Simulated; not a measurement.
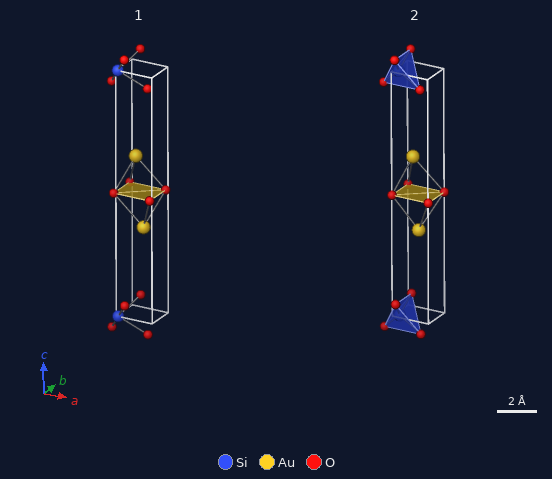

Two geometries of a crystal of SiAu2O3 (built on the CaSm2S3-164 type type), drawn at one scale. One is the start of a relaxation, the other its converged end. Style: polyhedral. Shown: the cell of the calculation, slightly off an axis.

These are results of DFT, PBEsol, plane waves, PAW, not measurements. Set-up: plane-wave cutoff 420 eV; k-point mesh 9 × 9 × 2; occupations fermi dirac; smearing width 0.05 eV; no spin polarisation; cell and atoms relaxed; force threshold 0.01 eV/Å; at most 120 steps.

Q: Which of the two is the end point?

A: Structure 1 is the relaxed one. Case: shaken. The energy falls by 1.514 eV per cell of the calculation in 11 accepted moves (14 points after the start). The largest force component goes from 5.6 to 0.0079 eV/Å. The pressure goes from 6.82 to −0.01 GPa. The line search rejected the trial step at point 9 of the run. The SCF was repeated twice at an unchanged geometry on a basis and grid sized afresh for the cell, which shifted the energy by 0.6 meV per cell of the calculation at most. The Si atom moves most relative to the cell: 0.29 Å roughly along [−1 −1 0]. Largest moves by element: Si 0.29 Å, O 0.29 Å, Au 0.28 Å. The volume changes by −0.2 %, with a 2.776 → 2.756 Å (−0.7 %), b 2.756 → 2.755 Å (0.0 %), c 12.975 → 13.062 Å (+0.7 %), β 88.9° → 88.6°, γ 119.9° → 120.0°. Near-neighbour distances that change, for instance: O–Si 2.325 → 1.823 Å, O–Si 2.246 → 1.823 Å, Au–O 2.632 → 2.344 Å, O–Si 1.536 → 1.823 Å. New bonds form, among them: O–Si (2.25 → 1.82 Å), O–Si (2.33 → 1.82 Å). Among the angles between lasting bonds that change: O–Si–O 147.1° → 180.0°, O–Si–O 111.1° → 81.8°, O–Si–O 111.6° → 98.2°. The space group stays P1 (No. 1).

Limits of the set-up: layers or molecules are held without a dispersion correction, so their spacing is unreliable.

Cost: the PBEsol relaxation behind this (6 atoms in its input) took 2.9 min of wall time on 2 threads of Arm Neoverse V2, with a peak memory of 0.46 GiB. Launch command: `dft run input.yaml --threads 2 --pin off --max-ram 2211MiB --backend cpu --events-out ev --progress --plain --runs-dir out`. The host was shared with other jobs. The program was a development build.
